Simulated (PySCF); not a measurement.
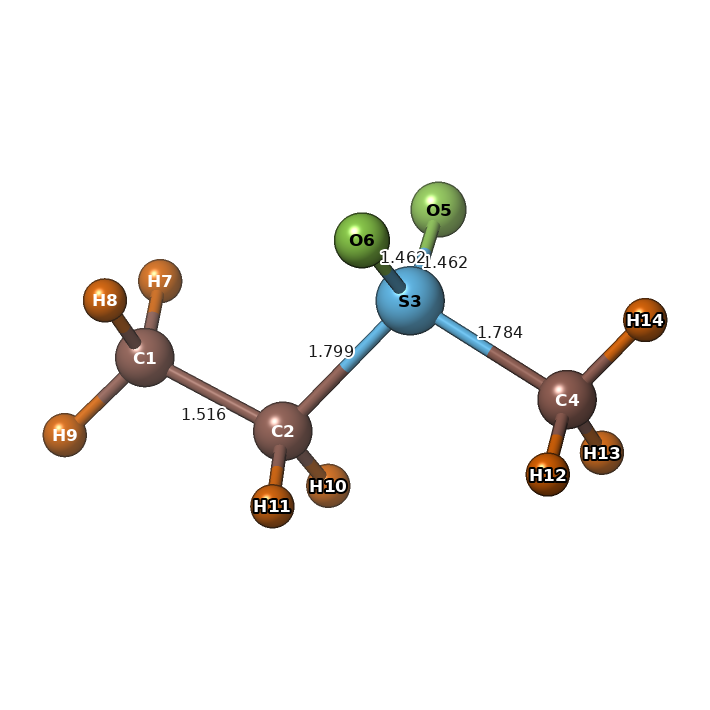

Bond lengths are marked in Å; every bond is drawn as one stick. The geometry was computed by an optimisation with PBE0-D3(BJ)/def2-SVP. No frequency run is at hand to confirm it as a minimum.

Question: Which of the marked bonds are single, double, triple or aromatic?

Answer: C1–C2 single; C2–S3 single; S3–C4 single; S3–O5 double; S3–O6 double.

Question: Give the structure as SMILES.

Answer: CCS(C)(=O)=O

Time and hardware: the PBE0-D3(BJ)/def2-SVP geometry optimisation behind this (14 atoms in its input) took 32 s on one thread (processor not recorded).
